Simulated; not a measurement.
The Li⁺ ion; electrons: 1s2. Method: non-relativistic Kohn-Sham, PBE, spin-polarised, spherical densities, point nucleus; computed with the in-house radial solver.

```
Z 3
configuration [He] 2s0 2p0
relativity non-relativistic
functional pbe,pbe
spin polarised
nucleus point
```

The run was one of a batch (task.json lists them), launched with:
```bash
python run_ks.py task.json out
```

Wanted: the number of electrons inside radius r (solid) and the radial density 4πr²ρ (dashed).

The count levels off at 2 electrons. Half of them lie within 0.506 bohr, 90 % within 1.05 bohr and 99 % within 1.71 bohr. The radial density has a single maximum, so no shell boundary shows.

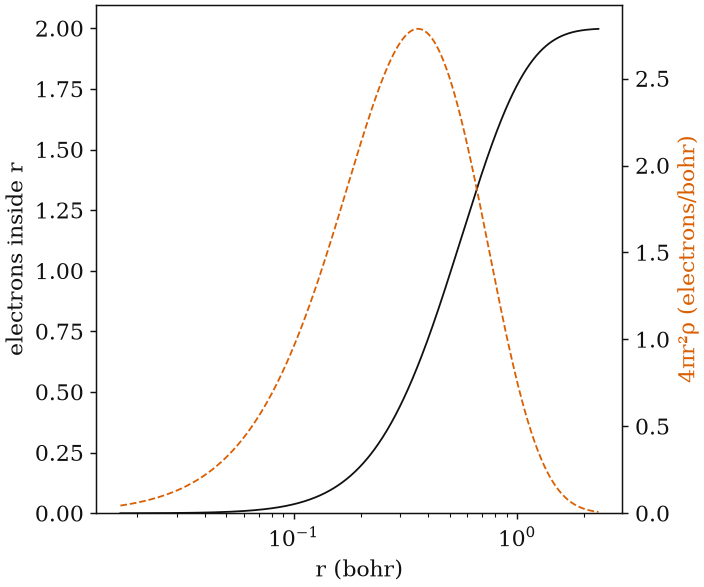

Run time: the run behind this took 0.46 s of wall time on one thread (processor not recorded).
